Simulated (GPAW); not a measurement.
Geometry relaxation of SiH$_{2}$SF (part 1 of 5)

System: SiH$_{2}$SF, multiplicity 2.
Method: OLYP/dzp, UKS, scalar-relativistic datasets (GPAW 26.7.0).

The atoms were displaced at random from an optimised geometry.

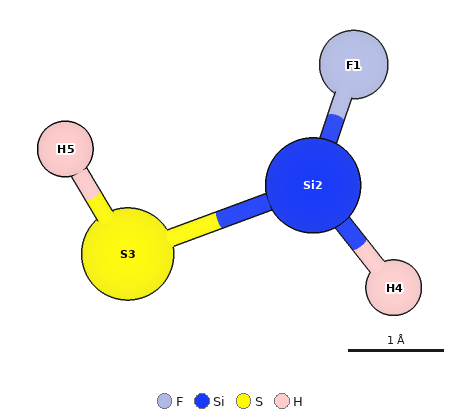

Fig. 1: The starting structure (ball-and-stick view, seen on its broad side; atoms are numbered from 1 in the order of the input).

### Input file (relax.py)
```python
from ase import Atoms
from ase.io import write
from ase.optimize import LBFGS
from gpaw import GPAW, setup_paths
from gpaw.atom.configurations import parameters
from gpaw.atom.generator import Generator

# Geometry
system = Atoms("FSiSHH",
    positions=[[ -1.258723,  -0.531067,   1.116316],
               [ -0.681150,  -0.159393,  -0.268446],
               [  1.380428,   0.404991,  -0.251543],
               [ -0.663420,  -1.365182,  -1.060774],
               [  1.140185,   1.607258,   0.454162]])
system.center(vacuum=4.5)
system.set_initial_magnetic_moments([1 / len(system)] * len(system))

# PAW datasets for this functional
for symbol in ["F", "H", "S", "Si"]:
    Generator(symbol, xcname="GGA_X_OPTX+GGA_C_LYP", scalarrel=True, nofiles=True, txt=None).run(**parameters[symbol])
setup_paths.insert(0, ".")

# GPAW settings
gpaw_calc = GPAW(mode="lcao",
                 basis="dzp",
                 h=0.18,
                 xc="GGA_X_OPTX+GGA_C_LYP",
                 occupations={"name": "fermi-dirac", "width": 0.01, "fixmagmom": True},
                 maxiter=120,
                 symmetry="off",
                 txt="-")
system.calc = gpaw_calc

opt = LBFGS(system, trajectory="run.traj", maxstep=0.1)
converged = opt.run(fmax=0.03, steps=60)
print("Converged:", converged)
print(f"Final energy: {system.get_potential_energy():.5f} eV")
print(f"r(S2-Si1)               {system.get_distance(2, 1):.4f} Ang")
print(f"r(H4-S2)                {system.get_distance(4, 2):.4f} Ang")
write("relaxed.xyz", system)
```

Command:
```bash
python3 -u relax.py | tee relax.out
```

### Log
```
__  _  _
 | _ |_)|_||  |
 |__||  | ||/\| - 26.7.0

units:  Angstrom and eV
cores:  1
OpenMP: False

Versions:
  Python: 3.12.14
  ASE:    3.29.0
  Numpy:  2.5.5
  Scipy:  1.18.1
  Libxc:  7.0.0

Input parameters:
  mode=LCAO(),
  basis={'default': 'dzp'},
  h=0.18,
  maxiter=120,
  occupations=Occupations(name='fermi-dirac', width=0.01, fixmagmom=True),
  symmetry=Symmetry(point_group=False, time_reversal=False),
  xc=XC(name='GGA_X_OPTX+GGA_C_LYP')
        .----------------------------.
       /|                            |
      / |                            |
     /  |                            |
    /   |                            |
   /    |                            |
  /     |                            |
 *      |                            |
 |      |                            |
 |      |              H             |
 |      |      F                     |
 |      |        Si   S              |
 |      |                            |
 |      |       H                    |
 |      .----------------------------.
 |     /                            /
 |    /                            /
 |   /                            /
 |  /                            /
 | /                            /
 |/                            /
 *----------------------------*

Atoms  # Å, Bohr magnetons
|   | symbol |        x |        y |        z |    initial magnetic moments |
|---|--------|----------|----------|----------|-----------------------------|
| 0 |      F | 4.500000 | 5.334115 | 6.677090 | ( 0.0000,  0.0000,  0.2000) |
| 1 |     Si | 5.077573 | 5.705789 | 5.292328 | ( 0.0000,  0.0000,  0.2000) |
| 2 |      S | 7.139151 | 6.270173 | 5.309231 | ( 0.0000,  0.0000,  0.2000) |
| 3 |      H | 5.095303 | 4.500000 | 4.500000 | ( 0.0000,  0.0000,  0.2000) |
| 4 |      H | 6.898908 | 7.472440 | 6.014936 | ( 0.0000,  0.0000,  0.2000) |

Unit cell  # Å
| periodic |         x |         y |         z |   lengths |    angles |
|----------|-----------|-----------|-----------|-----------|-----------|
|       no | 11.639151 |  0.000000 |  0.000000 | 11.639151 | 90.000000 |
|       no |  0.000000 | 11.972440 |  0.000000 | 11.972440 | 90.000000 |
|       no |  0.000000 |  0.000000 | 11.177090 | 11.177090 | 90.000000 |

Number of symmetries: 1
Symmetry operations  # r_c * U_cc + t_c -> r_c
|   | kind |            matrix            |
|---|------|------------------------------|
| 0 |  E   |  1, 0, 0,  0, 1, 0,  0, 0, 1 |

BZ-sampling:
  Number of BZ points: 1
  Number of IBZ points: 1

  Monkhorst-Pack size: [1, 1, 1]
  Monkhorst-Pack shift: [0, 0, 0]

K-points  # in reciprocal-cell coordinates
|   |                                coordinates |     weight |
|---|--------------------------------------------|------------|
| 0 | (  0.00000000,   0.00000000,   0.00000000) | 1.00000000 |

basis functions: 49
Spin-components: 2 (collinear spins)
Bands:           14
Projectors:      21
Spin-degeneracy: 1
Datatype:        <class 'float'>

  Storage: CPU
  Wave functions: 10_976 bytes (10_976 per core)

Parallelization:
  kpt:    1
  domain: 1
  band:   1

Density:
  Valence electrons: 19.0
  Components: 2
  Grid points: [64 68 64]
  Charge: 0.0  # |e|

Potential:
  Grid points: [64 68 64]

species:
  F:
    name:    Fluorine
    Z:       9.0
    valence: 7
    core:    2
    charge:  0.0  # [|e|]
    file:    F.GGA_X_OPTX+GGA_C_LYP
    compensation charges:
      type: gauss
      rc: 0.20  # [Å]
      lmax: 2
    cutoffs:
      filter: 1.14  # [Å]
      core: 0.74  # [Å]
    projectors
    | kind |    occ | energy [eV] | rcut [Å] |
    |------|--------|-------------|----------|
    |   2s |  2.000 |     -30.129 |    0.635 |
    |   2p |  5.000 |     -11.093 |    0.635 |
    |    s |        |      -2.917 |    0.635 |
    |    p |        |      16.118 |    0.635 |
    |    d |        |       0.000 |    0.635 |

    LCAO basis set for F:
      Name: dzp
      File: F.dzp.basis.gz
      Number of radial functions: 5
      Number of spherical harmonics: 13
        l=0, rc=3.8594 Bohr: 2s-sz confined orbital
        l=1, rc=4.8750 Bohr: 2p-sz confined orbital
        l=0, rc=2.0156 Bohr: 2s-dz split-valence wave
        l=1, rc=2.6094 Bohr: 2p-dz split-valence wave
        l=2, rc=4.8750 Bohr: d-type Gaussian polarization
      Number of RI-basis functions 0

  Si:
    name:    Silicon
    Z:       14.0
    valence: 4
    core:    10
    charge:  0.0  # [|e|]
    file:    Si.GGA_X_OPTX+GGA_C_LYP
    compensation charges:
      type: gauss
      rc: 0.33  # [Å]
      lmax: 2
    cutoffs:
      filter: 1.86  # [Å]
      core: 2.06  # [Å]
    projectors
    | kind |    occ | energy [eV] | rcut [Å] |
    |------|--------|-------------|----------|
    |   3s |  2.000 |     -10.661 |    1.058 |
    |   3p |  2.000 |      -3.938 |    1.058 |
    |    s |        |      16.550 |    1.058 |
    |    p |        |      23.273 |    1.058 |
    |    d |        |       0.000 |    1.058 |

    LCAO basis set for Si:
      Name: dzp
      File: Si.dzp.basis.gz
      Number of radial functions: 5
      Number of spherical harmonics: 13
        l=0, rc=6.8594 Bohr: 3s-sz confined orbital
        l=1, rc=9.0625 Bohr: 3p-sz confined orbital
        l=0, rc=3.8906 Bohr: 3s-dz split-valence wave
        l=1, rc=5.2344 Bohr: 3p-dz split-valence wave
        l=2, rc=9.0625 Bohr: d-type Gaussian polarization
      Number of RI-basis functions 0

  S:
    name:    Sulfur
    Z:       16.0
    valence: 6
    core:    10
    charge:  0.0  # [|e|]
    file:    S.GGA_X_OPTX+GGA_C_LYP
    compensation charges:
      type: gauss
      rc: 0.24  # [Å]
      lmax: 2
    cutoffs:
      filter: 1.77  # [Å]
      core: 1.62  # [Å]
    projectors
    | kind |    occ | energy [eV] | rcut [Å] |
    |------|--------|-------------|----------|
    |   3s |  2.000 |     -17.189 |    0.974 |
    |   3p |  4.000 |      -6.908 |    0.979 |
    |    s |        |      10.022 |    0.974 |
    |    p |        |      20.303 |    0.979 |
    |    d |        |       0.000 |    0.900 |

    LCAO basis set for S:
      Name: dzp
      File: S.dzp.basis.gz
      Number of radial functions: 5
      Number of spherical harmonics: 13
        l=0, rc=5.5156 Bohr: 3s-sz confined orbital
        l=1, rc=6.9375 Bohr: 3p-sz confined orbital
        l=0, rc=3.0469 Bohr: 3s-dz split-valence wave
        l=1, rc=3.9375 Bohr: 3p-dz split-valence wave
        l=2, rc=6.9375 Bohr: d-type Gaussian polarization
      Number of RI-basis functions 0

  H:
    name:    Hydrogen
    Z:       1.0
    valence: 1
    core:    0
    charge:  0.0  # [|e|]
    file:    H.GGA_X_OPTX+GGA_C_LYP
    compensation charges:
      type: gauss
      rc: 0.15  # [Å]
      lmax: 2
    cutoffs:
      filter: 0.85  # [Å]
      core: 0.53  # [Å]
    projectors
    | kind |    occ | energy [eV] | rcut [Å] |
    |------|--------|-------------|----------|
    |   1s |  1.000 |      -6.487 |    0.476 |
    |    s |        |      20.724 |    0.476 |
    |    p |        |       0.000 |    0.476 |

    LCAO basis set for H:
      Name: dzp
      File: H.dzp.basis.gz
      Number of radial functions: 3
      Number of spherical harmonics: 5
        l=0, rc=6.4219 Bohr: 1s-sz confined orbital
        l=0, rc=3.6094 Bohr: 1s-dz split-valence wave
        l=1, rc=6.4219 Bohr: p-type Gaussian polarization
      Number of RI-basis functions 0

Reference energy: -21494.511894  # eV

eigensolver:
  <gpaw.new.lcao.eigensolver.LCAOEigensolver object at 0x7f4e6070c140>
density mixing:
  MSR1-Mixer
  Pratt-step length: 0.05
  Maximum mixing coefficient: 0.75
  Old densities: 10
  SVD Regularization: 0.005
  Good broyden scale: 1.0
  Trust region scale: 1.0
  Backstep threshold: 4.0
  History deletion threshold: 6.0
  Fourier metric: weight=20.0, sigma=0.015

occupation numbers:
  Fixed magnetic moment: 1.000
  Fermi-Dirac:
    width: 0.0100  # eV

FastPoissonSolver using
    Stencil: 6*3+1=19 point O(h^6) finite-difference Laplacian
    FFT axes: []
    FST axes: [np.int64(0), np.int64(2), np.int64(1)]

xc functional:
  name: GGA_X_OPTX+GGA_C_LYP with 2 nearest neighbor stencil
interpolation: tri-quintic # 5. degree polynomial

        .----------------------------.
       /|                            |
      / |                            |
     /  |                            |
    /   |                            |
   /    |                            |
  /     |                            |
 *      |                            |
 |      |                            |
 |      |              H             |
 |      |      F                     |
 |      |        Si   S              |
 |      |                            |
 |      |       H                    |
 |      .----------------------------.
 |     /                            /
 |    /                            /
 |   /                            /
 |  /                            /
 | /                            /
 |/                            /
 *----------------------------*

Atoms  # Å, Bohr magnetons
|   | symbol |        x |        y |        z |    initial magnetic moments |
|---|--------|----------|----------|----------|-----------------------------|
| 0 |      F | 4.500000 | 5.334115 | 6.677090 | ( 0.0000,  0.0000,  0.2000) |
| 1 |     Si | 5.077573 | 5.705789 | 5.292328 | ( 0.0000,  0.0000,  0.2000) |
| 2 |      S | 7.139151 | 6.270173 | 5.309231 | ( 0.0000,  0.0000,  0.2000) |
| 3 |      H | 5.095303 | 4.500000 | 4.500000 | ( 0.0000,  0.0000,  0.2000) |
| 4 |      H | 6.898908 | 7.472440 | 6.014936 | ( 0.0000,  0.0000,  0.2000) |

Unit cell  # Å
| periodic |         x |         y |         z |   lengths |    angles |
|----------|-----------|-----------|-----------|-----------|-----------|
|       no | 11.639151 |  0.000000 |  0.000000 | 11.639151 | 90.000000 |
|       no |  0.000000 | 11.972440 |  0.000000 | 11.972440 | 90.000000 |
|       no |  0.000000 |  0.000000 | 11.177090 | 11.177090 | 90.000000 |

Number of symmetries: 1
Symmetry operations  # r_c * U_cc + t_c -> r_c
|   | kind |            matrix            |
|---|------|------------------------------|
| 0 |  E   |  1, 0, 0,  0, 1, 0,  0, 0, 1 |

BZ-sampling:
  Number of BZ points: 1
  Number of IBZ points: 1

  Monkhorst-Pack size: [1, 1, 1]
  Monkhorst-Pack shift: [0, 0, 0]

K-points  # in reciprocal-cell coordinates
|   |                                coordinates |     weight |
|---|--------------------------------------------|------------|
| 0 | (  0.00000000,   0.00000000,   0.00000000) | 1.00000000 |

basis functions: 49
Spin-components: 2 (collinear spins)
Bands:           14
Projectors:      21
Spin-degeneracy: 1
Datatype:        <class 'float'>

  Storage: CPU
  Wave functions: 10_976 bytes (10_976 per core)

Parallelization:
  kpt:    1
  domain: 1
  band:   1

Density:
  Valence electrons: 19.0
  Components: 2
  Grid points: [64 68 64]
  Charge: 0.0  # |e|

Potential:
  Grid points: [64 68 64]

species:
  F:
    name:    Fluorine
    Z:       9.0
    valence: 7
    core:    2
    charge:  0.0  # [|e|]
    file:    F.GGA_X_OPTX+GGA_C_LYP
    compensation charges:
      type: gauss
      rc: 0.20  # [Å]
      lmax: 2
    cutoffs:
      filter: 1.14  # [Å]
      core: 0.74  # [Å]
    projectors
    | kind |    occ | energy [eV] | rcut [Å] |
    |------|--------|-------------|----------|
    |   2s |  2.000 |     -30.129 |    0.635 |
    |   2p |  5.000 |     -11.093 |    0.635 |
    |    s |        |      -2.917 |    0.635 |
    |    p |        |      16.118 |    0.635 |
    |    d |        |       0.000 |    0.635 |

    LCAO basis set for F:
      Name: dzp
      File: F.dzp.basis.gz
      Number of radial functions: 5
      Number of spherical harmonics: 13
        l=0, rc=3.8594 Bohr: 2s-sz confined orbital
        l=1, rc=4.8750 Bohr: 2p-sz confined orbital
        l=0, rc=2.0156 Bohr: 2s-dz split-valence wave
        l=1, rc=2.6094 Bohr: 2p-dz split-valence wave
        l=2, rc=4.8750 Bohr: d-type Gaussian polarization
      Number of RI-basis functions 0

  Si:
    name:    Silicon
    Z:       14.0
    valence: 4
    core:    10
    charge:  0.0  # [|e|]
    file:    Si.GGA_X_OPTX+GGA_C_LYP
    compensation charges:
      type: gauss
      rc: 0.33  # [Å]
      lmax: 2
    cutoffs:
      filter: 1.86  # [Å]
      core: 2.06  # [Å]
    projectors
    | kind |    occ | energy [eV] | rcut [Å] |
    |------|--------|-------------|----------|
    |   3s |  2.000 |     -10.661 |    1.058 |
    |   3p |  2.000 |      -3.938 |    1.058 |
    |    s |        |      16.550 |    1.058 |
    |    p |        |      23.273 |    1.058 |
    |    d |        |       0.000 |    1.058 |

    LCAO basis set for Si:
      Name: dzp
      File: Si.dzp.basis.gz
      Number of radial functions: 5
      Number of spherical harmonics: 13
        l=0, rc=6.8594 Bohr: 3s-sz confined orbital
        l=1, rc=9.0625 Bohr: 3p-sz confined orbital
        l=0, rc=3.8906 Bohr: 3s-dz split-valence wave
        l=1, rc=5.2344 Bohr: 3p-dz split-valence wave
        l=2, rc=9.0625 Bohr: d-type Gaussian polarization
      Number of RI-basis functions 0

  S:
    name:    Sulfur
    Z:       16.0
    valence: 6
    core:    10
    charge:  0.0  # [|e|]
    file:    S.GGA_X_OPTX+GGA_C_LYP
    compensation charges:
      type: gauss
      rc: 0.24  # [Å]
      lmax: 2
    cutoffs:
      filter: 1.77  # [Å]
      core: 1.62  # [Å]
    projectors
    | kind |    occ | energy [eV] | rcut [Å] |
    |------|--------|-------------|----------|
    |   3s |  2.000 |     -17.189 |    0.974 |
    |   3p |  4.000 |      -6.908 |    0.979 |
    |    s |        |      10.022 |    0.974 |
    |    p |        |      20.303 |    0.979 |
    |    d |        |       0.000 |    0.900 |

    LCAO basis set for S:
      Name: dzp
      File: S.dzp.basis.gz
      Number of radial functions: 5
      Number of spherical harmonics: 13
        l=0, rc=5.5156 Bohr: 3s-sz confined orbital
        l=1, rc=6.9375 Bohr: 3p-sz confined orbital
        l=0, rc=3.0469 Bohr: 3s-dz split-valence wave
        l=1, rc=3.9375 Bohr: 3p-dz split-valence wave
        l=2, rc=6.9375 Bohr: d-type Gaussian polarization
      Number of RI-basis functions 0

  H:
    name:    Hydrogen
    Z:       1.0
    valence: 1
    core:    0
    charge:  0.0  # [|e|]
    file:    H.GGA_X_OPTX+GGA_C_LYP
    compensation charges:
      type: gauss
      rc: 0.15  # [Å]
      lmax: 2
    cutoffs:
      filter: 0.85  # [Å]
      core: 0.53  # [Å]
    projectors
    | kind |    occ | energy [eV] | rcut [Å] |
    |------|--------|-------------|----------|
    |   1s |  1.000 |      -6.487 |    0.476 |
    |    s |        |      20.724 |    0.476 |
    |    p |        |       0.000 |    0.476 |

    LCAO basis set for H:
      Name: dzp
      File: H.dzp.basis.gz
      Number of radial functions: 3
      Number of spherical harmonics: 5
        l=0, rc=6.4219 Bohr: 1s-sz confined orbital
        l=0, rc=3.6094 Bohr: 1s-dz split-valence wave
        l=1, rc=6.4219 Bohr: p-type Gaussian polarization
      Number of RI-basis functions 0

Reference energy: -21494.511894  # eV
```

Time and hardware: the GPAW run behind this (5 atoms in its input) took 6.3 min of wall time on one thread of Intel Xeon at 2.7 GHz. The host was shared with other jobs.
